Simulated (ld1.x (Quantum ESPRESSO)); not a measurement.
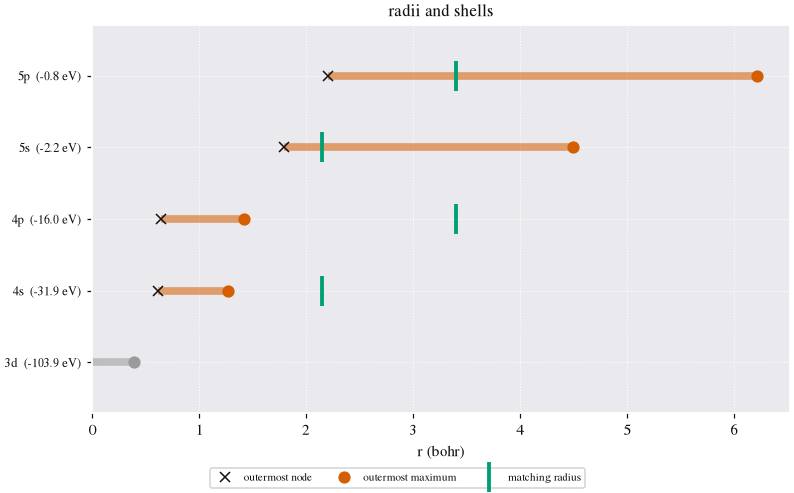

Figure 1. Outer shells of the all-electron reference atom: each bar runs from the outermost node (or the nucleus) to the outermost maximum of u(r); the tick is the radius chosen for the pseudo-wave. Shells without a tick have no pseudo-wave of their own. Levels, nodes and maxima are from ld1.x, scalar-relativistic.

- Radii against the shells: 4s: 2.15 bohr, outside the maximum; 4p: 3.40 bohr, outside the maximum; 5s: 2.15 bohr, between node and maximum; 5p: 3.40 bohr, between node and maximum. The s and p channels couldn't be tested for ghost states or cutoffs, since the overlap operator isn't positive definite there.

## Pseudopotential generation, with input and output: Rb

System: rubidium (Rb, Z = 37), core [Ar] 3d10, reference valence 4s2 4p6 5s1 5p0, valence charge 9.
Method: PAW potential, revPBE, scalar-relativistic, made with ld1.x (Quantum ESPRESSO) 7.5.

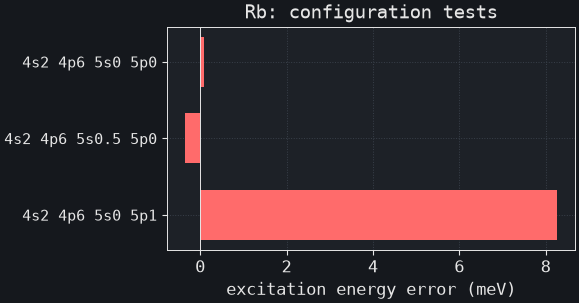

Figure 2. Errors, all-electron minus pseudo, of the energies of valence configurations relative to the unpolarised reference 4s2 4p6 5s1 5p0. Not all tests gave a result: test run stopped at test 4 of 5 (negative rho).

- Worst configuration: 4s2 4p6 5s0 5p1 (neutral): the error is +8.3 meV on an all-electron energy of +1.45 eV relative to the reference, or 0.57 %.
- Configurations within 10 meV and within 50 meV: 3 and 3 of 3. The potential isn't sound: its overlap operator has a negative eigenvalue, -2.1.

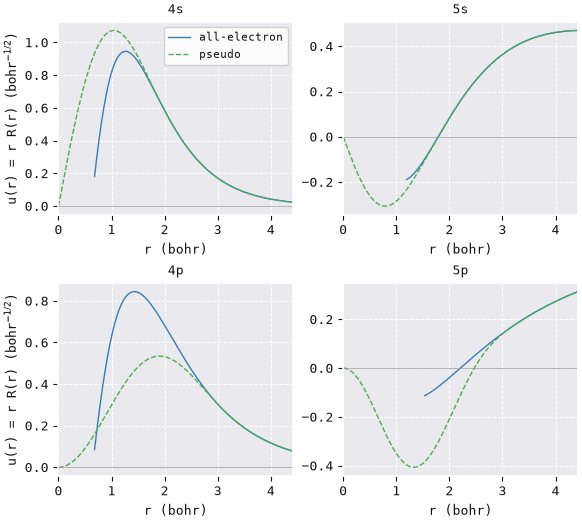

Figure 3. Partial waves u(r) = r R(r), all-electron (solid) and pseudo (dashed). The innermost oscillations of some all-electron curves aren't drawn. Reference configuration 4s2 4p6 5s1 5p0.

- Matching radii: 4s at 2.15 bohr; 5s at 2.15 bohr; 4p at 3.40 bohr; 5p at 3.40 bohr. The curves merge smoothly, so the plot gives these only roughly.
- Nodes of the pseudo-waves: 4s has no node; 5s has a node at about 1.8 bohr; 4p has no node; 5p has a node at about 2.5 bohr. A node in 5s and 5p is allowed, since a lower shell of the same l is also in the valence.

These pictures come from the run below.

### The input
```
 &input
   title='Rb', zed=37., rel=1, dft='REVPBE', iswitch=3,
   config='[Kr] 4d-2 5s1 5p0',
   nld=3, rlderiv=3.70, eminld=-4.0, emaxld=5.0, deld=0.02
 /
 &inputp
   pseudotype=3, lpaw=.true., tm=.true., lloc=-1, rcloc=2.20,
   nlcc=.true., new_core_ps=.true.,
   which_augfun='BESSEL', rmatch_augfun=1.35,
   file_pseudopw='Rb.UPF', file_wfcaegen='ae.wfc', file_wfcncgen='nc.wfc', file_beta='beta', file_chi='chi', file_wfcusgen='us.wfc'
 /
6
4S  1  0   2.00   0.00  1.90  2.15  0.0
5S  2  0   1.00   0.00  1.90  2.15  0.0
4P  2  1   6.00   0.00  2.70  3.40  0.0
5P  3  1   0.00   0.00  2.70  3.40  0.0
4D  3  2  -2.00   0.45  2.65  3.40  0.0
4D  3  2  -2.00   2.80  2.65  3.40  0.0
 &test
   configts(1)='4s2 4p6 5s1 5p0'
 /
```

### Input of the test run
```
 &input
   title='Rb', zed=37., rel=1, dft='REVPBE', iswitch=2,
   config='[Kr] 4d-2 5s1 5p0'
 /
 &test
   file_pseudo='Rb.UPF', nconf=6,
   configts(1)='4s2 4p6 5s1 5p0',
   configts(2)='4s2 4p6 5s0 5p0',
   configts(3)='4s2 4p6 5s0.5 5p0',
   configts(4)='4s2 4p6 5s0 5p1',
   configts(5)='4s1 4p6 5s1 5p0',
   configts(6)='4s2 4p5 5s1 5p0'
 /
```

Launched with:
```bash
ld1.x < Rb.in > Rb.out
```

### Log
```
     Program LD1 v.7.5
     --------------------------- All-electron run ----------------------------

     Rb
     scalar relativistic calculation

     atomic number is 37.00
     dft =REVPBE   lsd =0 sic =0 latt =0  beta=0.20 tr2=1.0E-14
     Exchange-correlation= REVPBE
                           (   1   4   4   4   0   0   0)
     mesh =1219 r(mesh) = 100.89517 a.u. xmin = -7.00 dx = 0.01250
     1 Ry =  13.60569312 eV, c = 137.03599908

     n l     nl                  e(Ry)          e(Ha)          e(eV)
     1 0     1S 1( 2.00)     -1105.0298      -552.5149    -15034.6960
     2 0     2S 1( 2.00)      -147.6143       -73.8072     -2008.3955
     2 1     2P 1( 6.00)      -130.8381       -65.4190     -1780.1428
     3 0     3S 1( 2.00)       -21.9108       -10.9554      -298.1115
     3 1     3P 1( 6.00)       -16.5305        -8.2652      -224.9085
     4 0     4S 1( 2.00)        -2.3450        -1.1725       -31.9049
     4 1     4P 1( 6.00)        -1.1748        -0.5874       -15.9835
     3 2     3D 1(10.00)        -7.6400        -3.8200      -103.9470
     5 0     5S 1( 1.00)        -0.1600        -0.0800        -2.1773
     5 1     5P 1( 0.00)        -0.0557        -0.0278        -0.7577

     final scf error:  5.9E-15 reached in  39 iterations

     Etot =   -5962.761535 Ry,   -2981.380767 Ha,  -81127.503605 eV

     Ekin =    6106.873664 Ry,    3053.436832 Ha,   83088.249018 eV
     Encl =  -14369.587668 Ry,   -7184.793834 Ha, -195508.200117 eV
     Eh   =    2501.654525 Ry,    1250.827262 Ha,   34036.743767 eV
     Exc  =    -201.702056 Ry,    -100.851028 Ha,   -2744.296272 eV

     normalization and overlap integrals

     s(1S/1S) =  1.000000  <r> =   0.0403  <r2> =    0.0022  r(max) =   0.0264
     s(2S/2S) =  1.000000  <r> =   0.1778  <r2> =    0.0373  r(max) =   0.1498
     s(2P/2P) =  1.000000  <r> =   0.1551  <r2> =    0.0294  r(max) =   0.1196
     s(3S/3S) =  1.000000  <r> =   0.5104  <r2> =    0.2992  r(max) =   0.4500
     s(3P/3P) =  1.000000  <r> =   0.5187  <r2> =    0.3144  r(max) =   0.4444
     s(4S/4S) =  1.000000  <r> =   1.4563  <r2> =    2.4187  r(max) =   1.2701
     s(4P/4P) =  1.000000  <r> =   1.7243  <r2> =    3.4531  r(max) =   1.4213
     s(3D/3D) =  1.000000  <r> =   0.5252  <r2> =    0.3380  r(max) =   0.3922
     s(5S/5S) =  1.000000  <r> =   5.3333  <r2> =   32.7785  r(max) =   4.4888
     s(5P/5P) =  1.000000  <r> =   7.8172  <r2> =   70.8816  r(max) =   6.2126

     ------------------------ End of All-electron run ------------------------

     --------------------- Generating PAW atomic setup --------------------

      Generating local potential from pseudized AE potential:
      Matching radius rcloc =   2.2000

      Local pseudo, rcloc= 2.201 Estimated cut-off energy=     5.18 Ry

      Computing core charge for nlcc:

       r > 0.93 : true rho core
      Core charge pseudized with two Bessel functions
      Integrated core pseudo-charge :  13.45
      Wfc-us  4S rcutus= 2.147  Estimated cut-off energy=    11.50 Ry
      Wfc-us  5S rcutus= 2.147  Estimated cut-off energy=    22.45 Ry
      Wfc-us  4P rcutus= 3.367  Estimated cut-off energy=     7.66 Ry
      Wfc-us  5P rcutus= 3.367  Estimated cut-off energy=    14.46 Ry
      Wfc-us  4D rcutus= 3.367  Estimated cut-off energy=    11.33 Ry
      Wfc-us  4D rcutus= 3.367  Estimated cut-off energy=    10.79 Ry

     Required augmentation: BESSEL   radius:    1.350000
     Suggested rho cutoff for augmentation:  54.32 Ry

     Estimated PAW energy = -240.231398 Ryd

     The PAW screened D coefficients
     2.96624     0.89550     0.00000     0.00000     0.00000     0.00000
     0.89550     0.24660     0.00000     0.00000     0.00000     0.00000
     0.00000     0.00000    -0.71053     0.24016     0.00000     0.00000
     0.00000     0.00000     0.24016     0.10565     0.00000     0.00000
     0.00000     0.00000     0.00000     0.00000     0.00794     0.09530
     0.00000     0.00000     0.00000     0.00000     0.09530     0.39913

     The PAW descreened D coefficients (US)
     0.39466    -0.07685     0.00000     0.00000     0.00000     0.00000
    -0.07685    -0.09002     0.00000     0.00000     0.00000     0.00000
     0.00000     0.00000     4.63507    -0.76792     0.00000     0.00000
     0.00000     0.00000    -0.76792    -1.16279     0.00000     0.00000
     0.00000     0.00000     0.00000     0.00000     0.76753     1.32090
     0.00000     0.00000     0.00000     0.00000     1.32090     1.41639

     ------------------- End of pseudopotential generation -------------------

     --------------------------- All-electron run ----------------------------

     Rb
     scalar relativistic calculation

     atomic number is 37.00
     dft = SLA  PW   REVX PBC   lsd =0 sic =0 latt =0  beta=0.20 tr2=1.0E-14
     Exchange-correlation=  SLA  PW   REVX PBC
                           (   1   4   4   4   0   0   0)
     mesh =1219 r(mesh) = 100.89517 a.u. xmin = -7.00 dx = 0.01250
     1 Ry =  13.60569312 eV, c = 137.03599908

     n l     nl                  e(Ry)          e(Ha)          e(eV)
     1 0     1S 1( 2.00)     -1105.0298      -552.5149    -15034.6960
     2 0     2S 1( 2.00)      -147.6143       -73.8072     -2008.3955
     2 1     2P 1( 6.00)      -130.8381       -65.4190     -1780.1428
     3 0     3S 1( 2.00)       -21.9108       -10.9554      -298.1115
     3 1     3P 1( 6.00)       -16.5305        -8.2652      -224.9085
     4 0     4S 1( 2.00)        -2.3450        -1.1725       -31.9049
     4 1     4P 1( 6.00)        -1.1748        -0.5874       -15.9835
     3 2     3D 1(10.00)        -7.6400        -3.8200      -103.9470
     5 0     5S 1( 1.00)        -0.1600        -0.0800        -2.1773
     5 1     5P 1( 0.00)        -0.0557        -0.0278        -0.7577

     final scf error:  5.9E-15 reached in  39 iterations

     Etot =   -5962.761535 Ry,   -2981.380767 Ha,  -81127.503605 eV

     Ekin =    6106.873664 Ry,    3053.436832 Ha,   83088.249018 eV
     Encl =  -14369.587668 Ry,   -7184.793834 Ha, -195508.200117 eV
     Eh   =    2501.654525 Ry,    1250.827262 Ha,   34036.743767 eV
     Exc  =    -201.702056 Ry,    -100.851028 Ha,   -2744.296272 eV

     normalization and overlap integrals

     s(1S/1S) =  1.000000  <r> =   0.0403  <r2> =    0.0022  r(max) =   0.0264
     s(2S/2S) =  1.000000  <r> =   0.1778  <r2> =    0.0373  r(max) =   0.1498
     s(2P/2P) =  1.000000  <r> =   0.1551  <r2> =    0.0294  r(max) =   0.1196
     s(3S/3S) =  1.000000  <r> =   0.5104  <r2> =    0.2992  r(max) =   0.4500
     s(3P/3P) =  1.000000  <r> =   0.5187  <r2> =    0.3144  r(max) =   0.4444
     s(4S/4S) =  1.000000  <r> =   1.4563  <r2> =    2.4187  r(max) =   1.2701
     s(4P/4P) =  1.000000  <r> =   1.7243  <r2> =    3.4531  r(max) =   1.4213
     s(3D/3D) =  1.000000  <r> =   0.5252  <r2> =    0.3380  r(max) =   0.3922
     s(5S/5S) =  1.000000  <r> =   5.3333  <r2> =   32.7785  r(max) =   4.4888
     s(5P/5P) =  1.000000  <r> =   7.8172  <r2> =   70.8816  r(max) =   6.2126

     ------------------------ End of All-electron run ------------------------

     Computing logarithmic derivative in   3.69822
     Computing logarithmic derivative in   3.69822
     Computing the partial wave expansion
     R is outside the sphere for l=    0 j= 0.00
     R is outside the sphere for l=    0 j= 0.00
     R is outside the sphere for l=    1 j= 0.00
     R is outside the sphere for l=    1 j= 0.00
     R is outside the sphere for l=    2 j= 0.00
     R is outside the sphere for l=    2 j= 0.00

     ---------------------- Testing the pseudopotential ----------------------

     Rb
     scalar relativistic calculation

     atomic number is 37.00   valence charge is  9.00
     dft = SLA  PW   REVX PBC   lsd =0 sic =0 latt =0  beta=0.20 tr2=1.0E-14
     mesh =1219 r(mesh) = 100.89517 xmin = -7.00 dx = 0.01250

     n l     nl             e AE (Ry)        e PS (Ry)    De AE-PS (Ry)
     1 0     4S   1( 2.00)       -2.34497       -2.34429       -0.00068
     2 1     4P   1( 6.00)       -1.17477       -1.17421       -0.00056
     2 0     5S   1( 1.00)       -0.16003       -0.16005        0.00003
     3 1     5P   1( 0.00)       -0.05569       -0.05562       -0.00006

     eps = 3.4E-15  iter = 25

     Etot =   -5962.761535 Ry,   -2981.380767 Ha,  -81127.503605 eV
     Etotps =  -240.231389 Ry,    -120.115695 Ha,   -3268.514563 eV

     Ekin =      75.111764 Ry,      37.555882 Ha,    1021.947605 eV
     Encl =    -152.232329 Ry,     -76.116165 Ha,   -2071.226357 eV
     Ehrt =      38.592655 Ry,      19.296327 Ha,     525.079819 eV
     Ecxc =    -201.703478 Ry,    -100.851739 Ha,   -2744.315629 eV
     (Ecc =     -38.618861 Ry,     -19.309431 Ha,    -525.436377 eV)

     ---------------------- End of pseudopotential test ----------------------
```

### Output of the test run (extracts)
```
     ---------------------- Testing the pseudopotential ----------------------

     Rb
     scalar relativistic calculation

     atomic number is 37.00   valence charge is  9.00
     dft =SLA  PW   REVX PBC   lsd =0 sic =0 latt =0  beta=0.20 tr2=1.0E-14
     mesh =1219 r(mesh) = 100.89517 xmin = -7.00 dx = 0.01250

     n l     nl             e AE (Ry)        e PS (Ry)    De AE-PS (Ry)
     1 0     4S   1( 2.00)       -2.34497       -2.34429       -0.00068
     2 1     4P   1( 6.00)       -1.17477       -1.17421       -0.00056
     2 0     5S   1( 1.00)       -0.16003       -0.16005        0.00003
     3 1     5P   1( 0.00)       -0.05569       -0.05562       -0.00006

     eps = 3.3E-15  iter = 25

     Etot =   -5962.761535 Ry,   -2981.380767 Ha,  -81127.503605 eV
     Etotps =  -240.231389 Ry,    -120.115695 Ha,   -3268.514563 eV

     Ekin =      75.111764 Ry,      37.555882 Ha,    1021.947611 eV
     Encl =    -152.232330 Ry,     -76.116165 Ha,   -2071.226365 eV
     Ehrt =      38.592655 Ry,      19.296327 Ha,     525.079820 eV
     Ecxc =    -201.703478 Ry,    -100.851739 Ha,   -2744.315630 eV
     (Ecc =     -38.618861 Ry,     -19.309431 Ha,    -525.436377 eV)

     ---------------------- End of pseudopotential test ----------------------

     ---------------------- Testing the pseudopotential ----------------------

     Rb
     scalar relativistic calculation

     atomic number is 37.00   valence charge is  9.00
     dft =SLA  PW   REVX PBC   lsd =0 sic =0 latt =0  beta=0.20 tr2=1.0E-14
     mesh =1219 r(mesh) = 100.89517 xmin = -7.00 dx = 0.01250

     n l     nl             e AE (Ry)        e PS (Ry)    De AE-PS (Ry)
     1 0     4S   1( 2.00)       -2.76242       -2.76247        0.00005
     2 1     4P   1( 6.00)       -1.58868       -1.58867       -0.00000
     2 0     5S   1( 0.00)       -0.44848       -0.44824       -0.00023
     3 1     5P   1( 0.00)       -0.27281       -0.27716        0.00435

     eps = 4.3E-16  iter = 19

     Etot =   -5962.460806 Ry,   -2981.230403 Ha,  -81123.411984 eV
     Etotps =  -239.930667 Ry,    -119.965334 Ha,   -3264.423030 eV
     dEtot_ae =       0.300729 Ry
     dEtot_ps =       0.300722 Ry,   Delta E=       0.000006 Ry

     Ekin =      74.709024 Ry,      37.354512 Ha,    1016.468051 eV
     Encl =    -148.217040 Ry,     -74.108520 Ha,   -2016.595557 eV
     Ehrt =      35.077879 Ry,      17.538939 Ha,     477.258851 eV
     Ecxc =    -201.500530 Ry,    -100.750265 Ha,   -2741.554375 eV
     (Ecc =     -38.618861 Ry,     -19.309431 Ha,    -525.436377 eV)

     ---------------------- End of pseudopotential test ----------------------

     ---------------------- Testing the pseudopotential ----------------------

     Rb
     scalar relativistic calculation

     atomic number is 37.00   valence charge is  9.00
     dft =SLA  PW   REVX PBC   lsd =0 sic =0 latt =0  beta=0.20 tr2=1.0E-14
     mesh =1219 r(mesh) = 100.89517 xmin = -7.00 dx = 0.01250

     n l     nl             e AE (Ry)        e PS (Ry)    De AE-PS (Ry)
     1 0     4S   1( 2.00)       -2.53787       -2.53720       -0.00066
     2 1     4P   1( 6.00)       -1.36655       -1.36601       -0.00054
     2 0     5S   1( 0.50)       -0.29582       -0.29585        0.00002
     3 1     5P   1( 0.00)       -0.16352       -0.16389        0.00037

     eps = 3.3E-15  iter = 22

     Etot =   -5962.648404 Ry,   -2981.324202 Ha,  -81125.964389 eV
     Etotps =  -240.118234 Ry,    -120.059117 Ha,   -3266.975011 eV
     dEtot_ae =       0.113130 Ry
     dEtot_ps =       0.113155 Ry,   Delta E=      -0.000025 Ry

     Ekin =      74.969471 Ry,      37.484735 Ha,    1020.011615 eV
     Encl =    -150.408359 Ry,     -75.204180 Ha,   -2046.409980 eV
     Ehrt =      36.927287 Ry,      18.463643 Ha,     502.421333 eV
     Ecxc =    -201.606633 Ry,    -100.803317 Ha,   -2742.997980 eV
     (Ecc =     -38.618861 Ry,     -19.309431 Ha,    -525.436377 eV)

     ---------------------- End of pseudopotential test ----------------------

     ---------------------- Testing the pseudopotential ----------------------

     Rb
     scalar relativistic calculation

     atomic number is 37.00   valence charge is  9.00
     dft =SLA  PW   REVX PBC   lsd =0 sic =0 latt =0  beta=0.20 tr2=1.0E-14
     mesh =1219 r(mesh) = 100.89517 xmin = -7.00 dx = 0.01250

     n l     nl             e AE (Ry)        e PS (Ry)    De AE-PS (Ry)
     1 0     4S   1( 2.00)       -2.44996       -2.44563       -0.00432
     2 1     4P   1( 6.00)       -1.27761       -1.27089       -0.00672  !
     2 0     5S   1( 0.00)       -0.20835       -0.20629       -0.00206
     3 1     5P   1( 1.00)       -0.09895       -0.09875       -0.00019

     eps = 3.4E-15  iter = 29

     Etot =   -5962.654649 Ry,   -2981.327324 Ha,  -81126.049346 eV
     Etotps =  -240.125110 Ry,    -120.062555 Ha,   -3267.068562 eV
     dEtot_ae =       0.106886 Ry
     dEtot_ps =       0.106279 Ry,   Delta E=       0.000607 Ry

     Ekin =      75.051529 Ry,      37.525765 Ha,    1021.128074 eV
     Encl =    -151.291130 Ry,     -75.645565 Ha,   -2058.420690 eV
     Ehrt =      37.749634 Ry,      18.874817 Ha,     513.609941 eV
     Ecxc =    -201.635144 Ry,    -100.817572 Ha,   -2743.385886 eV
     (Ecc =     -38.618861 Ry,     -19.309431 Ha,    -525.436377 eV)

     ---------------------- End of pseudopotential test ----------------------
```

### Results in brief

- outcome: generated, but the overlap operator is not positive, so unusable
- configuration tests: test run stopped at test 4 of 5 (negative rho)
- lowest eigenvalue of the overlap operator S in a Bessel basis (separate test): -2.1 (p channel); it is negative, so in a basis up to 400 Ry S is not positive definite
- largest excitation error among the tests solved: +8.3 meV (all-electron minus pseudo) for 4s2 4p6 5s0 5p1
- range over which the phases arctan(r u′/u) at the test radius agree within 0.05 rad (a looser test near the poles than one of phase shifts): s: between about -2.3 and 2.9 Ry; d: up to about 4.9 Ry; p: not judged
- hardware: 1 CPU thread, shared host
- wall time: 1.6 s

### Remarks

The s and p channels couldn't be tested for ghost states or cutoffs, since the overlap operator isn't positive definite there.
